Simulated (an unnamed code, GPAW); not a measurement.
# propane-1,3-diamine between two Pd chains: relaxation, then transmission at several levels, part 2 of 4

How well does propane-1,3-diamine between two Pd chains conduct once its atoms have relaxed, and how much do cheaper levels lose?

GPAW 26.7.0 and the unnamed code; unnamed-code plane waves; relaxation of the junction with the lead ends held (the session's first sound run).

So far: Starting point; Relaxing the atoms.

### 2. Relaxing the atoms (continued)

Relaxation path:

```
step  energy less that of the first step (eV)  largest force component (eV/Å)
   1                                   0.0000                          2.1823
   2                                  -0.5000                          1.1994
   3                                  -0.6540                          0.1886
   4                                  -0.7070                          0.1712
   5                                  -0.7571                          0.0723
   6                                  -0.7916                          0.0748
   7                                  -0.7998                          0.3314
   8                                  -0.8118                          0.0206
   9                                  -0.8118                          0.0209
```

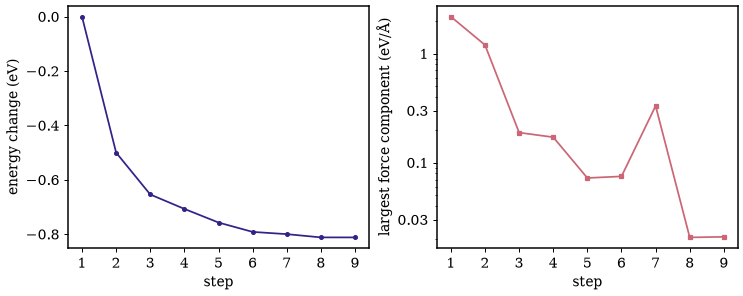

Energy and largest force along the relaxation.

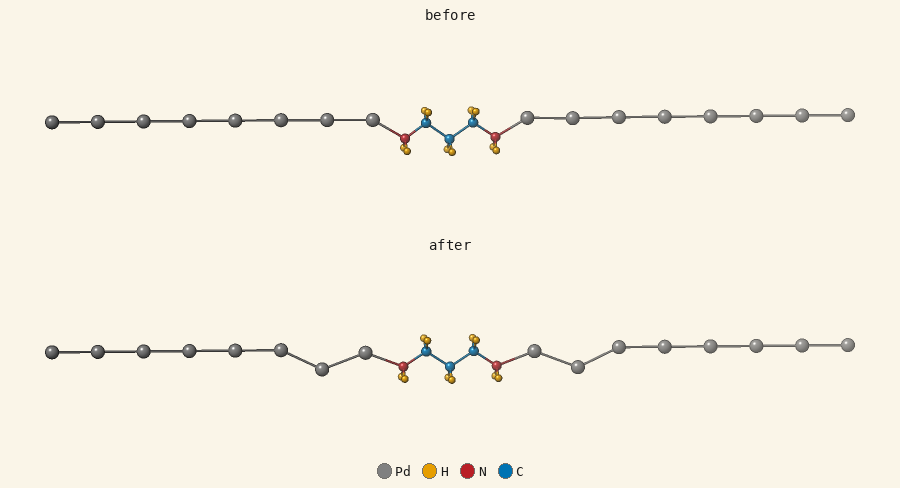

Before and after, at one scale.

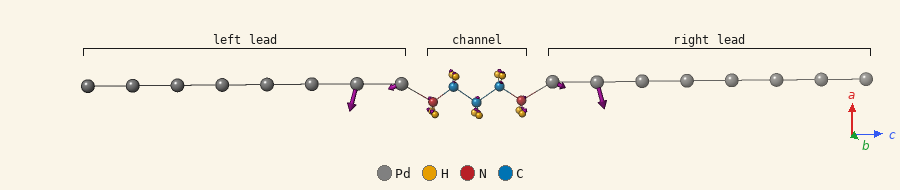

Displacements in the relaxation, exaggerated; the longest in the cell stands for 1.09 Å.

The atoms that moved most (Å):

```
atom      dx      dy      dz  length
 Pd7  -1.053  -0.007  -0.274   1.089
Pd25  -1.035   0.012   0.280   1.072
Pd24  -0.181   0.007   0.391   0.431
 Pd8  -0.151  -0.022  -0.395   0.423
 H22   0.130   0.040   0.114   0.178
 H10   0.119  -0.041  -0.120   0.174
 H20   0.138   0.045   0.065   0.159
 H12   0.130  -0.028  -0.041   0.140
```

Final coordinates:

```cif
data_structure
_symmetry_space_group_name_H-M 'P 1'
_symmetry_Int_Tables_number 1
_cell_length_a 9.9799
_cell_length_b 9.0000
_cell_length_c 45.9452
_cell_angle_alpha 90.000
_cell_angle_beta 90.000
_cell_angle_gamma 90.000
_cell_volume 4126.77
loop_
_atom_site_label
_atom_site_type_symbol
_atom_site_fract_x
_atom_site_fract_y
_atom_site_fract_z
_atom_site_occupancy
Pd1 Pd 0.50000 0.50000 0.02721 1
Pd2 Pd 0.50000 0.50000 0.08162 1
Pd3 Pd 0.50000 0.50000 0.13603 1
Pd4 Pd 0.50000 0.50000 0.19044 1
Pd5 Pd 0.50000 0.50000 0.24486 1
Pd6 Pd 0.50000 0.50000 0.29927 1
Pd7 Pd 0.39326 0.50013 0.34811 1
Pd8 Pd 0.48197 0.50007 0.39967 1
H9 H 0.34226 0.41009 0.44438 1
H10 H 0.34363 0.59184 0.44446 1
N11 N 0.40457 0.50039 0.44461 1
H12 H 0.55082 0.40082 0.47105 1
H13 H 0.55220 0.59672 0.47115 1
C14 C 0.48599 0.49932 0.47181 1
H15 H 0.33520 0.40203 0.50002 1
H16 H 0.33665 0.59853 0.50012 1
C17 C 0.40205 0.49969 0.50006 1
C18 C 0.48615 0.49856 0.52829 1
H19 H 0.55254 0.59579 0.52902 1
H20 H 0.55080 0.39988 0.52896 1
N21 N 0.40486 0.49926 0.55551 1
H22 H 0.34397 0.59074 0.55573 1
H23 H 0.34250 0.40900 0.55570 1
Pd24 Pd 0.48237 0.49857 0.60043 1
Pd25 Pd 0.39296 0.50118 0.65193 1
Pd26 Pd 0.50000 0.50000 0.70073 1
Pd27 Pd 0.50000 0.50000 0.75514 1
Pd28 Pd 0.50000 0.50000 0.80956 1
Pd29 Pd 0.50000 0.50000 0.86397 1
Pd30 Pd 0.50000 0.50000 0.91838 1
Pd31 Pd 0.50000 0.50000 0.97279 1
```

Numbers from this step:

- free energy: -113208.9621 eV
- smearing term TS: 1.659 eV
- symmetry operations: 1

The relaxation lowered the energy of the cell by 0.812 eV.

### 3. Plane-wave reference (PBE)

A plane-wave run comes first: its basis does not favour the atoms, so it serves as the reference for the orbital bases.

This step: unnamed-code plane waves; Landauer transmission by layers, zero bias (unnamed code).

Contents of input.yaml:

```yaml
crystal:
  lattice:
    - [9.9799215325, 0.0, 0.0]
    - [0.0, 9.0, 0.0]
    - [0.0, 0.0, 45.9452029616]
  atoms:
    - { symbol: Pd, position: [0.5, 0.5, 0.0272063223] }
    - { symbol: Pd, position: [0.5, 0.5, 0.0816189669] }
    - { symbol: Pd, position: [0.5, 0.5, 0.1360316115] }
    - { symbol: Pd, position: [0.5, 0.5, 0.1904442561] }
    - { symbol: Pd, position: [0.5, 0.5, 0.2448569007] }
    - { symbol: Pd, position: [0.5, 0.5, 0.2992695453] }
    - { symbol: Pd, position: [0.3932617888, 0.5001287287, 0.3481055716] }
    - { symbol: Pd, position: [0.4819652016, 0.5000714004, 0.3996709997] }
    - { symbol: H, position: [0.3422637511, 0.4100929528, 0.4443817243] }
    - { symbol: H, position: [0.3436283877, 0.5918357789, 0.4444641155] }
    - { symbol: "N", position: [0.4045716097, 0.5003919598, 0.4446087094] }
    - { symbol: H, position: [0.5508232092, 0.4008165848, 0.4710477843] }
    - { symbol: H, position: [0.5521971072, 0.5967203685, 0.4711500677] }
    - { symbol: C, position: [0.4859911671, 0.4993226604, 0.4718141113] }
    - { symbol: H, position: [0.3352039563, 0.4020336444, 0.5000216399] }
    - { symbol: H, position: [0.3366471499, 0.5985314809, 0.5001229497] }
    - { symbol: C, position: [0.4020510092, 0.4996854375, 0.5000625406] }
    - { symbol: C, position: [0.486145982, 0.4985562495, 0.5282897209] }
    - { symbol: H, position: [0.5525391223, 0.5957862115, 0.529017483] }
    - { symbol: H, position: [0.5507977157, 0.3998808349, 0.5289621337] }
    - { symbol: "N", position: [0.4048589041, 0.4992582577, 0.5555128472] }
    - { symbol: H, position: [0.3439735572, 0.590742697, 0.5557270326] }
    - { symbol: H, position: [0.3424983131, 0.4090027396, 0.5557009425] }
    - { symbol: Pd, position: [0.4823673766, 0.4985739196, 0.6004339027] }
    - { symbol: Pd, position: [0.3929563624, 0.501176546, 0.65193333] }
    - { symbol: Pd, position: [0.5, 0.5, 0.7007304547] }
    - { symbol: Pd, position: [0.5, 0.5, 0.7551430993] }
    - { symbol: Pd, position: [0.5, 0.5, 0.8095557439] }
    - { symbol: Pd, position: [0.5, 0.5, 0.8639683885] }
    - { symbol: Pd, position: [0.5, 0.5, 0.9183810331] }
    - { symbol: Pd, position: [0.5, 0.5, 0.9727936777] }
kpoints:
  mp_grid: { grid: [1, 1, 2] }
hamiltonian:
  xc: pbe
scf:
  occupations: { method: fermi_dirac, width: 0.1 }
output:
  transmission:
    leads: [[0, 1]]
    e_range: [-2, 2]
    de: 0.025
    kmesh: [1, 1]
    reduced_basis: true
  write_potential: true
  write_density: true
  volumetric_format: npy
```

On the command line:

```
dft run input.yaml --threads 4 --pin off --max-ram 8192MiB --backend cpu --events-out ev --progress --plain --runs-dir out
```

Numbers of over 12 decimals in the logs are rounded to 6 here.

What it wrote:

```text
[...]
Crystal: 31 atoms, lattice volume = 4126.766 Å³
Basis set: ecut = 420 eV, 80679 PW (Γ)
Bands: 192, of which v1, the nominal top of the filled ones, is band 160 counted from 1 (159 counted from 0)
Symmetry: 1 space group operations
[...]
k-points: 2
[...]
SCF iter   1: F=—  HF=-113209.561673 eV  |F-HF|=—  |Δ(HF+E_count)|=         —  Δρ=9.50e-3  dr2=3.47e1  ethr=1.77e-3  ⟨swp⟩=11.5  Hψ=2120  notcnv=0  defer=10
[...]
SCF iter  14: F=-113208.962160 eV  HF=-113208.962160 eV  |F-HF|=1.64e-8  |Δ(HF+E_count)|=   4.07e-9  Δρ=8.88e-7  dr2=5.59e-8  ethr=3.13e-11  ⟨swp⟩=17.0  Hψ=1463  notcnv=0
[...]
SCF 1 converged in 14 iterations: F = -113208.962160 eV  dr2 = 5.59e-8
[...]
transmission: 58 of 348 steps passed
transmission: 116 of 348 steps passed
[...]
transmission: 348 of 348 steps passed
WARN: The output density's exchange-correlation potential varies sharply where the density is thin. Do not read a vacuum level from v_tot or v_xc, or from such a field of the output density. On a cell that repeats whose density bears no net charge and no dipole along the vacuum's axis use v_es (v_loc + v_h of the components); under efield.dipole_correction with no amplitude use v_es + v_field, which holds any externa [...]
SCF converged after 14 iterations
Free energy (F): -113208.962160 eV
[...]
Internal energy: -113207.302663 eV  (E = F + TS)
E sigma→0 (E₀):  -113208.132412 eV
Entropy (-TS):   -1.659497 eV (-53.532 meV/atom)
Fermi energy:    -3.232827 eV
[...]
--- Band table (eV) ---
  k-point 0: bands = [... 156 lower, -3.3490, -3.3436, -3.3311, -3.2321, -3.2185, -3.1917, -3.1554, -3.1289, ... 28 higher]
  k-point 1: bands = [... 156 lower, -3.3518, -3.3347, -3.3323, -3.2323, -3.2147, -3.1885, -3.1594, -3.1289, ... 28 higher]
--- Transmission ---
  basis      : 795 plane waves across, 58 finite elements along
  points     : 1, standing for a mesh of 1 x 1
  filling    : by the input's occupations and mesh, since the crystals that have channels conduct as metals do. If one of these is a semiconductor, that mesh has misplaced its level
  energies   : 161 from -2.000000 to 2.000000 eV about the Fermi level, 0.025000 eV apart; the leads are filled to 0.000000 eV, and channels, transmission and decay are at 0.000000 eV
  crystal 0  : Pd1, at the sites [0, 1], period 2.5000 Å, over 30.00 Å; its Hamiltonian steps by up to 2.2 meV
    offset         : up to 0.0000 Å between an atom of the period and one for which it stands
    filled         : 11.1 meV under the level at which it is neutral
    channels       : 4.000000e0 a spin
    conductance    : 3.4409e14 S/m² at 300 K; may be off by some 0.0 % by where its bands' edges are placed, 0.1 % from the distance to neutral
  junction   : crystal 0 to crystal 0, 0.70 to 44.14 Å
    transmission   : 1.818548e-2 a spin
    error estimate : 5.013202e-6 a spin from the reduction of the transverse basis, at the most 4.927736e-4 at -1.200000 eV
    conductance    : 1.6063e12 S/m² at 300 K (1.6059e12 on every other energy)
    error estimate : 0.0 % from the energy spacing and 0.1 % from band edges of the leads and from resonances (wavevectors taken as independent; lower de), 0.0 % from the reduction of the transverse basis, 1.0 % from the steps of its leads' Hamiltonians or their offsets (lay more layers), 2.5 % from the distance to neutral
    resistance     : 6.1963e-1 Ω µm² beyond half of each lead's own
```

Wall time 7.2 min (4 threads of Arm Neoverse N1, shared host); peak memory 7 GiB.

Numbers from this step:

| Quantity | Value |
| --- | --- |
| free energy | -113208.9622 eV |
| lead level | 0 eV from the Fermi level |
| transmission at the Fermi level (one spin) | 0.01819 |
| open channels of the lead at the Fermi level (one spin) | 4 |
| step of the potential along the lead | 2.2 meV |
| offset of the lead | 0 Å |
| filling of the lead less its bulk value, in size | 11.1 meV |
| conductance | 0.01862 G₀ |

One spin. The transmission, zone mean by energy, zero at the Fermi level:

```
energy (eV)  transmission, zone mean
    -2.0000                  0.00202
    -1.7500                  0.00313
    -1.5000                  0.00989
    -1.2500                   0.0622
    -1.2000                    0.115
    -1.0000                   0.0141
    -0.7500                   0.0235
    -0.5000                   0.0379
    -0.3250                   0.0613
    -0.2500                   0.0349
     0.0000                   0.0182
     0.1500                   0.0305
     0.2500                   0.0199
     0.5000                   0.0120
     0.7500                  0.00929
     1.0000                  0.00800
     1.2500                  0.00756
     1.5000                  0.00841
     1.7500                   0.0140
     2.0000                   0.0724
```

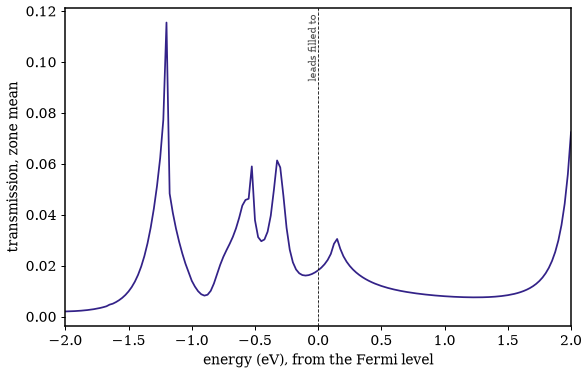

Transmission, zone mean against energy.

One spin. The open channels, zone mean by energy, zero at the Fermi level:

```
energy (eV)  open channels, zone mean
     -2.000                         3
     -1.800                         3
     -1.600                         3
     -1.400                         3
     -1.200                         3
     -1.000                         5
     -0.800                         5
     -0.600                         5
     -0.400                         4
     -0.200                         4
      0.000                         4
      0.200                         1
      0.400                         1
      0.600                         1
      0.800                         1
      1.000                         1
      1.200                         1
      1.400                         1
      1.600                         1
      1.800                         1
      2.000                         1
```

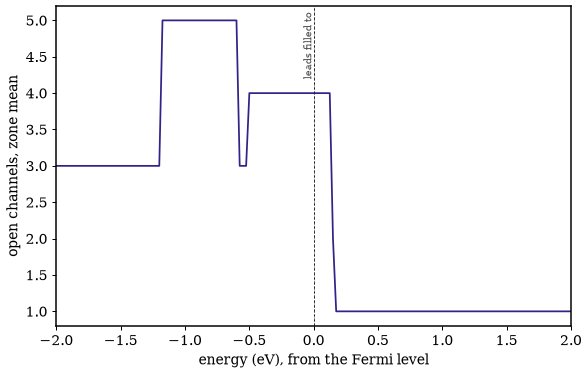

Open channels, zone mean, plotted against energy.

Crystal 0, spin -, k parallel (0, 0); distinct values, listed up to 1.5 1/Å. The Im kz of the slowest decaying states by energy, zero at the Fermi level:

```
energy (eV)  decay 1 (Å⁻¹)  decay 2 (Å⁻¹)  decay 3 (Å⁻¹)  decay 4 (Å⁻¹)
     -2.000          0.728          0.817          0.818           1.33
     -1.500          0.539          0.539          0.595           1.28
     -1.000          0.418           1.23           1.26           1.26
     -0.500          0.274          0.274           1.18           1.21
      0.000          0.658          0.658           1.13           1.15
      0.500          0.205          0.205          0.266          0.826
      1.000          0.288          0.289          0.411          0.933
      1.500          0.323          0.324          0.509          0.957
      2.000          0.325          0.327          0.581          0.884
```

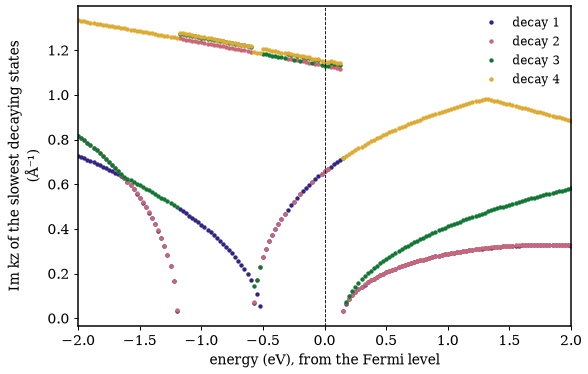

Im kz of the slowest decaying states against energy.

Crystal 0, spin -, k parallel (0, 0). The Re kz of states that move upwards by energy, zero at the Fermi level:

```
energy (eV)  channel 1 (Å⁻¹)  channel 2 (Å⁻¹)  channel 3 (Å⁻¹)  channel 4 (Å⁻¹)  channel 5 (Å⁻¹)
     -2.000           -0.781           -0.780            0.603                -                -
     -1.500           -0.616           -0.615            0.689                -                -
     -1.000           -0.470           -0.470            0.492            0.493            0.783
     -0.500           -0.325           -0.324           0.0770            0.898                -
      0.000           -0.141           -0.140            0.425             1.08                -
      0.500            0.584                -                -                -                -
      1.000            0.695                -                -                -                -
      1.500            0.781                -                -                -                -
      2.000            0.852                -                -                -                -
```

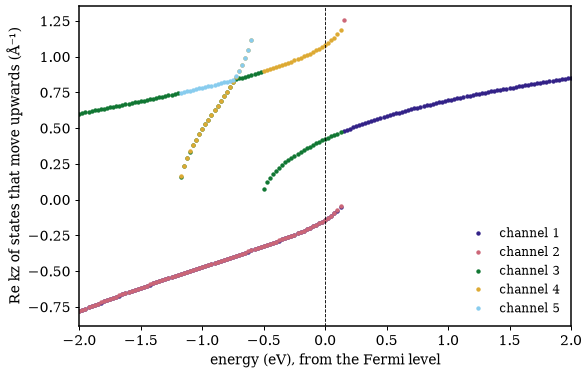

Re kz of states that move upwards against energy.

The electrostatic potential energy of an electron (with the applied field's), less the Fermi level, planar mean oscillates, so the rows of the table below give means over windows of 5 Å about each position, cut where the curve ends. Its first 14 maxima inside the range that stand out by 2 % of the span (Å: eV): 2.4: 5.06, 5.0: 5.05, 7.5: 5.05, 10.1: 5.01, 12.5: 4.96, 14.8: 4.71, 17.1: 4.43, 19.4: 3.61, 21.0: 2.50, 22.3: 2.46, 23.7: 2.46, 25.0: 2.51, 26.6: 3.61, 28.9: 4.43. Its first 14 minima: 1.3: 3.60, 3.7: 3.59, 6.3: 3.59, 8.8: 3.57, 11.2: 3.51, 13.8: 3.45, 16.1: 3.27, 18.4: 2.72, 20.5: 1.86, 21.7: 1.50, 23.0: 1.46, 24.3: 1.51, 25.6: 1.86, 27.6: 2.72.

Electrostatic potential energy of an electron (with the applied field's), less the Fermi level, planar mean against z; means over each step:

```
z (Å)  electrostatic potential energy of an electron (with the applied field's), less the Fermi level, planar mean (eV)
    0                                                                                                              4.38
    5                                                                                                              4.38
   10                                                                                                              4.33
   15                                                                                                              4.09
   20                                                                                                              2.71
   25                                                                                                              2.43
   30                                                                                                              3.86
   35                                                                                                              4.31
   40                                                                                                              4.37
   45                                                                                                              4.42
```

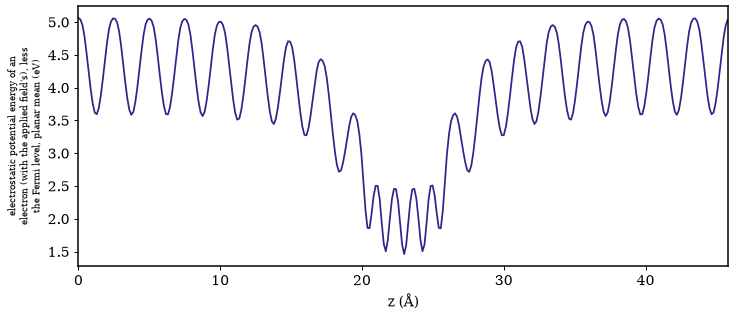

Electrostatic potential energy of an electron (with the applied field's), less the Fermi level, planar mean against z.

The valence density, planar mean oscillates, so the rows of the table below give means over windows of 2.5 Å about each position, cut where the curve ends. Its first 14 maxima inside the range that stand out by 2 % of the span (Å: e/Å³): 1.3: 0.190, 3.7: 0.191, 6.3: 0.188, 8.8: 0.191, 11.2: 0.189, 13.8: 0.191, 15.9: 0.190, 18.4: 0.191, 20.4: 0.0763, 21.7: 0.0634, 23.0: 0.0632, 24.3: 0.0633, 25.6: 0.0764, 27.6: 0.191. Its first 14 minima: 2.4: 0.0136, 5.0: 0.0134, 7.5: 0.0135, 10.1: 0.0135, 12.5: 0.0134, 14.9: 0.0190, 17.2: 0.0154, 19.5: 0.0166, 21.1: 0.0429, 22.3: 0.0404, 23.7: 0.0404, 24.8: 0.0429, 26.4: 0.0166, 28.7: 0.0155.

Table of valence density, planar mean by z; means over each step:

```
z (Å)  valence density, planar mean (e/Å³)
  0.0                               0.0802
  2.5                               0.0801
  5.0                               0.0802
  7.5                               0.0802
 10.0                               0.0801
 12.5                               0.0803
 15.0                               0.0985
 17.5                               0.0880
 20.0                               0.0491
 22.5                               0.0512
 25.0                               0.0537
 27.5                               0.0818
 30.0                               0.0821
 32.5                               0.0807
 35.0                               0.0802
 37.5                               0.0802
 40.0                               0.0802
 42.5                               0.0802
 45.0                               0.0944
```

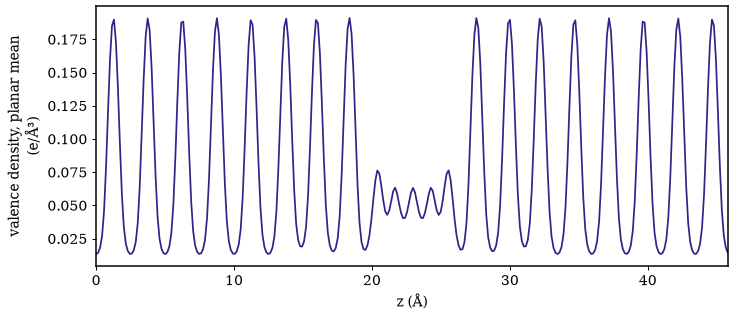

Valence density, planar mean, plotted against z.

T at the Fermi level is 0.0182 of 4 open channels a spin.

(Continued in part 3 of 4.)

[Logs are printed without paths, hosts, clocks, repeated set-up lines and the standing remarks that a program may print on its own settings, such as how far it seeks lower states.]

[Hosts, paths, dates, database ids (printed as entryN), source tags and the programs' standing remarks are cut or masked in the printed files.]
